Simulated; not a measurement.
**Na chain started as a zigzag: one chain at several levels of theory**

How many channels does the Na chain started as a zigzag carry, and how sure is the answer?

Program: an electronic-structure code. Level of theory: DFT PBE, plane waves, PAW; relaxation of a chain's period, in the first sound run; inputs show where later runs differ. Results are calculated unless marked as measured.

## Step 1: Set-up

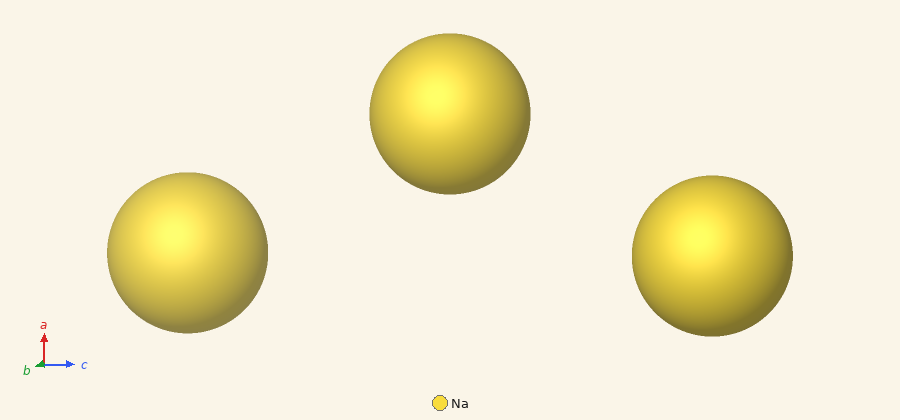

The cell as given, from the side, with the c axis across the page (sodium yellow). Some periodic images of atoms are drawn too.

The cell holds 2 atoms: 2 Na. Cell: a = 9.000 Å, b = 7.500 Å, c = 5.570 Å, α = 90.0°, β = 90.0°, γ = 90.0°. Vacuum lies along a and b. The structure's axis is c.

## Step 2: Relaxation of atoms and period, level PBE, cutoff 420 eV

Band widths follow the bond lengths, so the chain is relaxed first. The atoms and the third cell vector are free; the box across stays fixed as vacuum. Moments are seeded so that a magnetic state can form if it lies lower. A Fermi-Dirac smearing is set since the result may be a metal. The pressure printed is a third of the stress's trace over the whole box, vacuum included; only the stress along the axis is relaxed.

input.yaml reads:

```yaml
crystal:
  lattice:
    - [9.0, 0.0, 0.0]
    - [0.0, 7.5, 0.0]
    - [0.0, 0.0, 5.5696334158]
  atoms:
    - { symbol: Na, position: [0.417738149, 0.5, 0.0], spin: 0.5 }
    - { symbol: Na, position: [0.582261851, 0.5, 0.5], spin: 0.5 }
magnetization:
  spin_polarized: true
kpoints:
  mp_grid: { grid: [1, 1, 15] }
scf:
  occupations: { method: fermi_dirac, width: 0.05 }
hamiltonian:
  xc: pbe
relax:
  cell: { fix: [a, b, alpha, beta, gamma] }
  max_steps: 60
```

Launch:

```console
$ dft run input.yaml --threads 4 --pin off --max-ram 8192MiB --backend cpu --events-out ev --progress --plain --runs-dir out
```

Numbers of over 12 decimals in the logs are rounded to 6 here.

The program printed:

```text
Engine: dft, aarch64-unknown-linux-gnu
Pseudopotentials: kind: paw
Pseudopotential: Na, paw, valence charge 9, recommended cutoff 420 eV (normal), Na.paw
Functional definition: PBE
  parameter kappa = 0.804
  parameter beta = 0.066725
  exchange = pbe_x(kappa = kappa, mu = beta*pi^2/3)
  correlation = pbe_c(beta = beta)
Crystal: 2 atoms, lattice volume = 375.950 Å³
Basis set: ecut = 420 eV, 7369 PW (Γ), exchange–correlation on 128×108×80 points (8 copies of the dense FFT grid, shifted against one another)
Bands: 14, of which v1, the nominal top of the filled ones, is band 9 counted from 1 (8 counted from 0)
Symmetry: 8 space group operations
Space group: Pmma (ITA 51), of the structure as read, at distance tolerance 7.2e-5 Å
Magnetic group: BNS 51.289 (UNI 387), of the structure as read, at distance tolerance 7.2e-5 Å
k-points: 8 of 15
Non-local potential: Na, projectors of the file, l = 0: 3, l = 1: 2, l = 2: 1
PAW form: soft (Blöchl's): semilocal exchange-correlation on the pseudo side does not see the compensation charge
PAW one-centre angular grid: Na, 110 points (default); XC on 64 Gauss nodes
Initial density: superposition of atomic densities (neutral atoms: chi_scale 0, normalization atom)
Starting moments: Σ|m| = 1 μB on 2 of 2 sites
Initial wavefunctions: pseudopotential atomic-orbital guess
Functional: x = pbe(κ = 0.804, μ = 0.219515), c = pbe(β = 0.066725)
iter 1 solved again at ethr=6.63e-4 eV; its pass at ethr=3.10e-3 eV (dr2=1.19e-1 eV) is discarded
SCF iter   1: F=—  HF=-2971.674989 eV  |F-HF|=—  |Δ(HF+E_count)|=         —  Δρ=1.61e-2 (↑1.61e-2 ↓1.53e-2)  dr2=1.22e-1  dr2_m=8.46e-1  M=0.023 μB ∫|m|=0.060 μB  β_m=0.30  ethr=6.63e-4  ⟨swp⟩=1.0  Hψ=1628  notcnv=0
preconditioner: auto → Resta (q_TF=auto, 1.644 Å⁻¹)  ε∞=1.8  [insulator: Δε(μ)=0.220 eV  Ē_g=3.078 eV  σ=0.050 eV  W_gap=0.80  n_scr=32 (ndim 8)  ℏωp=2.7 eV  f_vac=0.552  D(μ)=0.56/eV (n_scr^D=0)  ε∞_Penn≈1.8  vacuum switching on, ρ_ref=6.9e-4 e/Å³]
spin=Collinear: Resta preconditioning applied to the charge; magnetization (m = ρ↑ − ρ↓) channel mixes plain (no charge-response kernel on spin).
SCF iter   2: F=—  HF=-2971.761908 eV  |F-HF|=—  |Δ(HF+E_count)|=   8.69e-2  Δρ=1.14e-2 (↑1.14e-2 ↓1.10e-2)  dr2=6.43e-2  dr2_m=4.28e-1  M=0.015 μB ∫|m|=0.044 μB  β_m=0.30  ethr=6.63e-4  ⟨swp⟩=1.9  Hψ=256  notcnv=0
SCF iter   3: F=—  HF=-2971.806659 eV  |F-HF|=—  |Δ(HF+E_count)|=   4.48e-2  Δρ=8.09e-3 (↑7.80e-3 ↓8.09e-3)  dr2=8.77e-4  dr2_m=2.18e-1  M=0.010 μB ∫|m|=0.032 μB  β_m=0.30  ethr=3.57e-4  ⟨swp⟩=3.8  Hψ=412  notcnv=0
SCF iter   4: F=—  HF=-2971.831210 eV  |F-HF|=—  |Δ(HF+E_count)|=   2.46e-2  Δρ=5.72e-3 (↑5.60e-3 ↓5.72e-3)  dr2=4.41e-4  dr2_m=1.10e-1  M=0.007 μB ∫|m|=0.023 μB  β_m=0.30  ethr=4.87e-6  ⟨swp⟩=2.5  Hψ=431  notcnv=0
SCF iter   5: F=—  HF=-2971.844016 eV  |F-HF|=—  |Δ(HF+E_count)|=   1.28e-2  Δρ=4.05e-3 (↑4.05e-3 ↓4.01e-3)  dr2=9.90e-5  dr2_m=5.60e-2  M=0.005 μB ∫|m|=0.017 μB  β_m=0.30  ethr=2.45e-6  ⟨swp⟩=2.7  Hψ=442  notcnv=0
SCF iter   6: F=—  HF=-2971.850536 eV  |F-HF|=—  |Δ(HF+E_count)|=   6.52e-3  Δρ=2.88e-3 (↑2.87e-3 ↓2.88e-3)  dr2=4.04e-5  dr2_m=2.85e-2  M=0.004 μB ∫|m|=0.013 μB  β_m=0.30  ethr=5.50e-7  ⟨swp⟩=2.0  Hψ=418  notcnv=0
Mixer restart at iter 6: flushing history
spin-set hold released at iteration 6 (site moments contracting): the magnetisation degrees of freedom join the quasi-Newton model from the next iteration; the mixer history was flushed
SCF iter   7: F=—  HF=-2971.853882 eV  |F-HF|=—  |Δ(HF+E_count)|=   3.35e-3  Δρ=2.06e-3 (↑2.05e-3 ↓2.06e-3)  dr2=2.45e-5  dr2_m=1.45e-2  M=0.003 μB ∫|m|=0.009 μB  β_m=0.65  ethr=2.24e-7  ⟨swp⟩=2.0  Hψ=368  notcnv=0
SCF iter   8: F=—  HF=-2971.857536 eV  |F-HF|=—  |Δ(HF+E_count)|=   3.65e-3  Δρ=2.31e-5 (↑2.30e-5 ↓2.31e-5)  dr2=1.15e-6  dr2_m=1.78e-6  M=0.000 μB ∫|m|=0.001 μB  β_m=0.82  ethr=1.36e-7  ⟨swp⟩=2.1  Hψ=423  notcnv=0
SCF iter   9: F=—  HF=-2971.857598 eV  |F-HF|=—  |Δ(HF+E_count)|=   6.20e-5  Δρ=5.69e-6 (↑5.69e-6 ↓5.52e-6)  dr2=2.78e-7  dr2_m=9.78e-8  M=0.000 μB ∫|m|=0.000 μB  β_m=0.91  ethr=6.42e-9  ⟨swp⟩=2.4  Hψ=375  notcnv=0
SCF iter  10: F=—  HF=-2971.857618 eV  |F-HF|=—  |Δ(HF+E_count)|=   1.94e-5  Δρ=6.72e-7 (↑6.72e-7 ↓4.63e-7)  dr2=1.82e-8  dr2_m=3.19e-10  M=0.000 μB ∫|m|=0.000 μB  β_m=0.96  ethr=5.56e-10  ⟨swp⟩=4.8  Hψ=608  notcnv=0
SCF iter  11: F=-2971.857619 eV  HF=-2971.857619 eV  |F-HF|=1.29e-8  |Δ(HF+E_count)|=   1.55e-6  Δρ=2.40e-7 (↑2.16e-7 ↓2.40e-7)  dr2=4.49e-10  dr2_m=1.14e-12  M=-0.000 μB ∫|m|=0.000 μB  ethr=1.01e-10  ⟨swp⟩=4.0  Hψ=530  notcnv=0
WARN: the starting moments were not kept: the SCF closed with an absolute magnetisation of 1.8e-6 μB, where they sum to 1 μB in size (2 sites). That is at most 0.1 of that sum. Measured as dr2_m measures the in/out step, that magnetisation stands 1.1e-13 eV from none, at or under the dr2_threshold of 1.0e-7 eV: it is no larger than a step whose dr2_m would equal this threshold. The system may hold no moment; this SCF [...]
SCF 1 converged in 11 iterations: F = -2971.857619 eV  dr2 = 4.49e-10
  greatest PAW one-centre occupation: 0.999 electrons in one spin orbital (limit 2), on the Na atom at site 1 (counted from 0), in its partial waves of l = 0
relax step   1: F+E_penalty+E_count = -2971.85761919 eV  Δ(F+E_penalty+E_count) = +0.000e0 eV  max|allowed force component| = 2.030e-1 eV/Å  Δτ_max = 0.0000 Å  P = -0.069 GPa  Ω = 375.950 Å³  fix = [a, b, alpha, beta, gamma]  reactions: a -0.026, b -0.353 GPa  (11 SCF iters, dr2 threshold 1.00e-7 eV, accepted)
Crystal: 2 atoms, lattice volume = 374.390 Å³
Basis set: ecut = 420 eV, 7349 PW (Γ), exchange–correlation on 128×108×80 points (8 copies of the dense FFT grid, shifted against one another)
Initial density: handed on by an earlier stage of this run
Starting moments: Σ|m| = 1 μB on 2 of 2 sites; this step starts from the density that it was given
Initial wavefunctions: those handed on with the density
iter 1 solved again at ethr=1.21e-6 eV; its pass at ethr=3.10e-3 eV (dr2=2.17e-4 eV) is discarded
SCF iter   1: F=—  HF=-2971.863535 eV  |F-HF|=—  |Δ(HF+E_count)|=         —  Δρ=2.17e-3 (↑2.17e-3 ↓2.12e-3)  dr2=2.83e-4  dr2_m=1.57e-2  M=-0.000 μB ∫|m|=0.010 μB  β_m=0.30  ethr=1.21e-6  ⟨swp⟩=2.7  Hψ=1713  notcnv=0
preconditioner: auto → Resta (q_TF=auto, 1.645 Å⁻¹)  ε∞=1.8  [insulator: Δε(μ)=0.324 eV  Ē_g=2.991 eV  σ=0.050 eV  W_gap=0.92  n_scr=32 (ndim 8)  ℏωp=2.7 eV  f_vac=0.578  D(μ)=0.39/eV (n_scr^D=0)  ε∞_Penn≈1.8  vacuum switching on, ρ_ref=6.5e-4 e/Å³]
[...]
SCF 3 converged in 8 iterations: F = -2971.923314 eV  dr2 = 2.64e-10
relax step   3: F+E_penalty+E_count = -2971.92331355 eV  Δ(F+E_penalty+E_count) = -4.651e-2 eV  max|allowed force component| = 5.268e-2 eV/Å  Δτ_max = 0.1934 Å  P = -0.231 GPa  Ω = 367.986 Å³  energy of the carried Pulay correction = +2.301e-5 eV  fix = [a, b, alpha, beta, gamma]  reactions: a -0.172, b -0.369 GPa  (8 SCF iters, dr2 threshold 2.00e-7 eV, accepted)
[...]
relax step   4: F+E_penalty+E_count = -2971.95253314 eV  Δ(F+E_penalty+E_count) = -2.922e-2 eV  max|allowed force component| = 5.109e-3 eV/Å  Δτ_max = 0.1455 Å  P = -0.298 GPa  Ω = 349.189 Å³  energy of the carried Pulay correction = +7.932e-5 eV  fix = [a, b, alpha, beta, gamma]  reactions: a -0.292, b -0.389 GPa  (7 SCF iters, dr2 threshold 1.73e-7 eV, accepted)
[...]
relax step   5: F+E_penalty+E_count = -2971.97291245 eV  Δ(F+E_penalty+E_count) = -2.038e-2 eV  max|allowed force component| = 2.698e-2 eV/Å  Δτ_max = 0.0848 Å  P = -0.324 GPa  Ω = 330.997 Å³  energy of the carried Pulay correction = +1.367e-4 eV  fix = [a, b, alpha, beta, gamma]  reactions: a -0.379, b -0.407 GPa  (8 SCF iters, dr2 threshold 1.13e-7 eV, accepted)
[...]
relax step   6: F+E_penalty+E_count = -2971.98657999 eV  Δ(F+E_penalty+E_count) = -1.367e-2 eV  max|allowed force component| = 2.195e-2 eV/Å  Δτ_max = 0.0475 Å  P = -0.311 GPa  Ω = 312.687 Å³  energy of the carried Pulay correction = +1.975e-4 eV  fix = [a, b, alpha, beta, gamma]  reactions: a -0.426, b -0.423 GPa  (7 SCF iters, dr2 threshold 8.57e-8 eV, accepted)
[...]
relax step   7: F+E_penalty+E_count = -2971.98903339 eV  Δ(F+E_penalty+E_count) = -2.453e-3 eV  max|allowed force component| = 1.515e-3 eV/Å  Δτ_max = 0.0038 Å  P = -0.282 GPa  Ω = 304.324 Å³  energy of the carried Pulay correction = +2.264e-4 eV  fix = [a, b, alpha, beta, gamma]  reactions: a -0.409, b -0.429 GPa  (7 SCF iters, dr2 threshold 3.01e-8 eV, accepted)
Basis set: ecut = 420 eV, 5957 PW (Γ), exchange–correlation on 128×108×64 points (8 copies of the dense FFT grid, shifted against one another)
Initial wavefunctions: pseudopotential atomic-orbital guess (no wavefunctions were taken with the density)
iter 1 solved again at ethr=9.96e-8 eV; its pass at ethr=3.10e-3 eV (dr2=1.79e-5 eV) is discarded
SCF iter   1: F=—  HF=-2971.988391 eV  |F-HF|=—  |Δ(HF+E_count)|=         —  Δρ=3.49e-5 (↑3.49e-5 ↓3.49e-5)  dr2=1.79e-6  dr2_m=8.84e-12  M=-0.000 μB ∫|m|=0.000 μB  β_m=0.30  ethr=9.96e-8  ⟨swp⟩=3.2  Hψ=1896  notcnv=0
preconditioner: auto → Resta (q_TF=auto, 1.703 Å⁻¹)  ε∞=2.0  [insulator: Δε(μ)=0.446 eV  Ē_g=2.985 eV  σ=0.050 eV  W_gap=0.98  n_scr=26 (ndim 8)  ℏωp=3.0 eV  f_vac=0.527  D(μ)=0.15/eV (n_scr^D=0)  ε∞_Penn≈2.0]
spin=Collinear: Resta preconditioning applied to the charge; magnetization (m = ρ↑ − ρ↓) channel mixes plain (no charge-response kernel on spin).
SCF iter   2: F=—  HF=-2971.988392 eV  |F-HF|=—  |Δ(HF+E_count)|=   1.51e-6  Δρ=2.38e-5 (↑2.38e-5 ↓2.38e-5)  dr2=7.93e-7  dr2_m=4.67e-12  M=-0.000 μB ∫|m|=0.000 μB  β_m=0.55  ethr=9.94e-9  ⟨swp⟩=1.8  Hψ=300  notcnv=0
SCF iter   3: F=—  HF=-2971.988394 eV  |F-HF|=—  |Δ(HF+E_count)|=   2.08e-6  Δρ=3.80e-6 (↑3.80e-6 ↓3.79e-6)  dr2=2.43e-8  dr2_m=1.64e-13  M=-0.000 μB ∫|m|=0.000 μB  β_m=0.65  ethr=4.40e-9  ⟨swp⟩=3.0  Hψ=390  notcnv=0
SCF iter   4: F=—  HF=-2971.988394 eV  |F-HF|=—  |Δ(HF+E_count)|=   6.52e-8  Δρ=1.42e-7 (↑1.42e-7 ↓1.42e-7)  dr2=5.87e-10  dr2_m=3.59e-15  M=-0.000 μB ∫|m|=0.000 μB  β_m=0.83  ethr=1.35e-10  ⟨swp⟩=3.0  Hψ=336  notcnv=0
SCF iter   5: F=—  HF=-2971.988394 eV  |F-HF|=—  |Δ(HF+E_count)|=   1.92e-8  Δρ=2.22e-8 (↑2.18e-8 ↓2.22e-8)  dr2=3.16e-11  dr2_m=1.09e-15  M=0.000 μB ∫|m|=0.000 μB  β_m=0.91  ethr=3.26e-12  ⟨swp⟩=2.0  Hψ=240  notcnv=0
SCF iter   6: F=-2971.988394 eV  HF=-2971.988394 eV  |F-HF|=1.14e-11  |Δ(HF+E_count)|=  6.18e-11  Δρ=6.11e-9 (↑6.09e-9 ↓6.11e-9)  dr2=3.10e-12  dr2_m=2.38e-17  M=-0.000 μB ∫|m|=0.000 μB  ethr=1.00e-12  ⟨swp⟩=5.1  Hψ=748  notcnv=0
the starting moments were not kept: the SCF closed with an absolute magnetisation of 3.4e-8 μB, where they sum to 1 μB in size (2 sites). That is at most 0.1 of that sum. Measured as dr2_m measures the in/out step, that magnetisation stands 7.2e-17 eV from none, at or under the dr2_threshold of 2.0e-11 eV: it is no larger than a step whose dr2_m would equal this threshold.
SCF 8 converged in 6 iterations: F = -2971.988394 eV  dr2 = 3.10e-12
relax step   8: F+E_penalty+E_count = -2971.98839427 eV  Δ(F+E_penalty+E_count) = +6.391e-4 eV  max|allowed force component| = 1.652e-3 eV/Å  Δτ_max = 0.0000 Å  P = -0.282 GPa  Ω = 304.324 Å³  fix = [a, b, alpha, beta, gamma]  reactions: a -0.408, b -0.428 GPa  stress off target by 8.80e-3 GPa on what of the cell is left free  SCF on the basis re-selected at this cell (its energy is not comparable with the rows above)  (6 SCF iters)
basis re-selected at this cell: Δ(F+E_penalty+E_count) = +6.391e-4 eV, ΔP = +0.001 GPa vs the last step (what re-selecting the basis moved, of the pressure what is left beyond the Pulay correction that the steps carried, after the strain that the cell walked since its last selection, with what the two solves' SCF thresholds leave and, on support functions, any second-order correction that the steps lacked; it is no measure of the basis error at this ecutwfc). The dense FFT grid was sized anew with the basis: this SCF ran on 64×54×32 points, the steps before it on 64×54×40, so part of this shift can come from that change (see relax.cell in the input reference). [rest of the remark cut]
SCF converged after 6 iterations
Magnetization: -0.0000 μB (9.0000 up, 9.0000 down)
Absolute magnetization: 0.0000 μB (∫|ρ↑−ρ↓|, with the PAW one-centre terms)
Spin contamination: 0.0000 ħ² per cell (⟨S²⟩ above its minimum at these occupations)
Per-site moments (μB) at R_I (Å): [(-1.273153547909497e-9, 1.400448), (-1.273153696199278e-9, 1.400448)]
Free energy (F): -2971.988394 eV
Harris-Foulkes:  -2971.988394 eV  (|F-HF|=1.14e-11)
Internal energy: -2971.986237 eV  (E = F + TS)
E sigma→0 (E₀):  -2971.987316 eV
Entropy (-TS):   -0.002157 eV (-1.079 meV/atom)
Fermi energy:    -1.125159 eV
--- Per-component energies (eV) ---
  E_band       = -549.519944
  E_kinetic    = 238.948623
  E_local      = -3951.098609  (includes V_loc(G=0)·N_el)
  E_nonlocal   = 230.017111
  E_hartree    = 1554.644058
  E_xc         = -75.197472
  E_vxc        = -96.557677  (∫ρ·V_xc dr)
  E_paw        = -526.411666  (= ΣΔE_a)
  E_vpaw       = -80.117389  (= ΣTr[D̂ρ^β])
  E_aug_tail   = -0.000062  (compensation charges beyond the density's cutoff)
  E_ewald      = -442.888220
  E_smearing   = -0.002157  (= −TS)
  E_closure    = -0.000000  (closes the sum)
  Σ components = -2971.988394   (vs F -2971.988394, Δ=0.00e0)
--- Forces (eV/Å), atoms counted from 1 ---
  atom   1  Na     0.00165225     0.00000000    -0.00000000
  atom   2  Na    -0.00165225     0.00000000     0.00000000
  max |Σ_I F_I| component: 0.00e0 eV/Å
--- Stress (GPa, compression-positive) ---
       -0.408183      -0.000000       0.000000
       -0.000000      -0.427777       0.000000
        0.000000       0.000000      -0.008797
  P = ⅓ Tr σ = -0.2816 GPa (-2.816 kbar)
--- Relaxed structure (7 steps of the walk, 7 accepted, 1 SCFs on fresh bases) ---
  F+E_penalty+E_count = -2971.98839427 eV   max|allowed force component| = 1.652e-3 eV/Å   (the final SCF, on the basis selected at the relaxed cell)
  cell:  # Å, volume = 304.3244 Å³
    - [9.0, 0.0, 0.0]
    - [0.0, 7.5, 0.0]
    - [0.0, 0.0, 4.508509]
  atoms:
    - { symbol: Na, position: [0.358966, 0.5, 0.0] }
    - { symbol: Na, position: [0.641034, 0.5, 0.500000] }
```

It took 11 s on 4 threads of Arm Neoverse V2, shared host; peak memory 0.54 GiB.

Step by step:

```
step  energy less that of the first step (eV)  largest force component (eV/Å)  pressure (GPa)  volume (Å³)
   1                                   0.0000                          0.2030           -0.07       375.95
   2                                  -0.0192                          0.1751           -0.10       374.39
   3                                  -0.0657                          0.0527           -0.23       367.99
   4                                  -0.0949                          0.0051           -0.30       349.19
   5                                  -0.1153                          0.0270           -0.32       331.00
   6                                  -0.1290                          0.0220           -0.31       312.69
   7                                  -0.1314                          0.0015           -0.28       304.32
  8*                                  -0.1308                          0.0017           -0.28       304.32
```

Relaxation steps marked * repeat the geometry before them on a plane-wave basis chosen anew for their cell, so energy and pressure can jump there.

The run keeps the 8 symmetry operations that it works with, so distortions that break them were not tested.

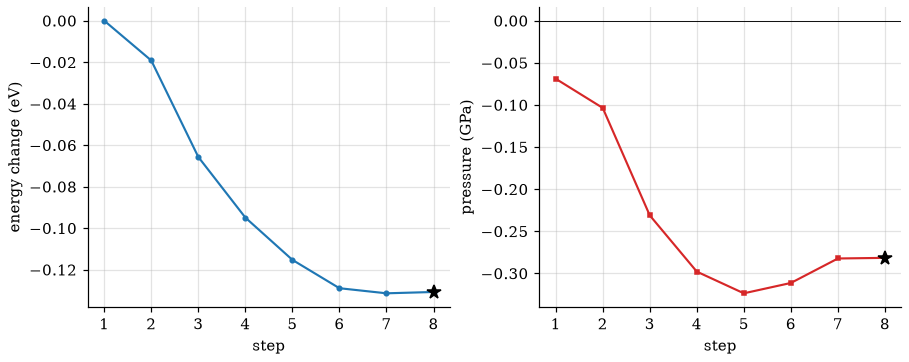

Energy and pressure along the relaxation. Stars mark steps on a basis chosen anew.

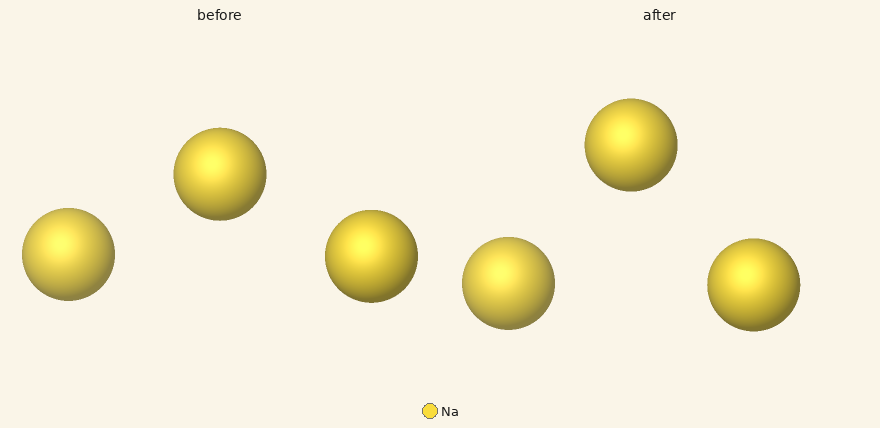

The structure before and after the relaxation, drawn at the same scale.

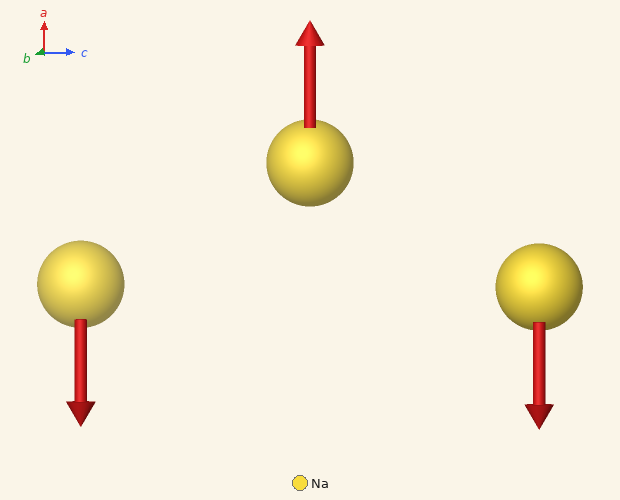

Displacements in the relaxation, exaggerated, measured against the changing cell; the longest in the cell stands for 0.53 Å. Some periodic images of atoms are drawn too.

```
cell as run  before  after   change
      c (Å)   5.570  4.509  -19.1 %
```

The atoms that moved most (Å, along periodic axes as changes of fractional coordinates times the final cell, across vacuum about the mean position):

```
atom      dx     dy     dz  length
 Na1  -0.529  0.000  0.000   0.529
 Na2   0.529  0.000  0.000   0.529
```

The relaxed structure:

```cif
data_structure
_symmetry_space_group_name_H-M 'P 1'
_symmetry_Int_Tables_number 1
_cell_length_a 9.0000
_cell_length_b 7.5000
_cell_length_c 4.5085
_cell_angle_alpha 90.000
_cell_angle_beta 90.000
_cell_angle_gamma 90.000
_cell_volume 304.32
loop_
_atom_site_label
_atom_site_type_symbol
_atom_site_fract_x
_atom_site_fract_y
_atom_site_fract_z
_atom_site_occupancy
Na1 Na 0.35897 0.50000 0.00000 1
Na2 Na 0.64103 0.50000 0.50000 1
```

This step gave:

| Quantity | Value |
| --- | --- |
| energy at zero smearing | -2971.9873 eV |
| cell length along the wire | 4.509 Å |

The cell's length comes to 4.509 Å with no moment. That is -19 % against the start, more than a small adjustment.

The cell shrank by 19.1 % in its periodic edges. From the first step to the last the energy fell by 0.131 eV, across changes of basis, and the largest move was 0.53 Å (Na1 and 1 other atom alike).

(Continued in part 2 of 4.)

[Logs are printed without paths, hosts, clocks, repeated set-up lines and the standing remarks that a program may print on its own settings, such as how far it seeks lower states.]

[Hosts, paths, dates, database ids (printed as entryN), source tags and the programs' standing remarks are cut or masked in the printed files.]
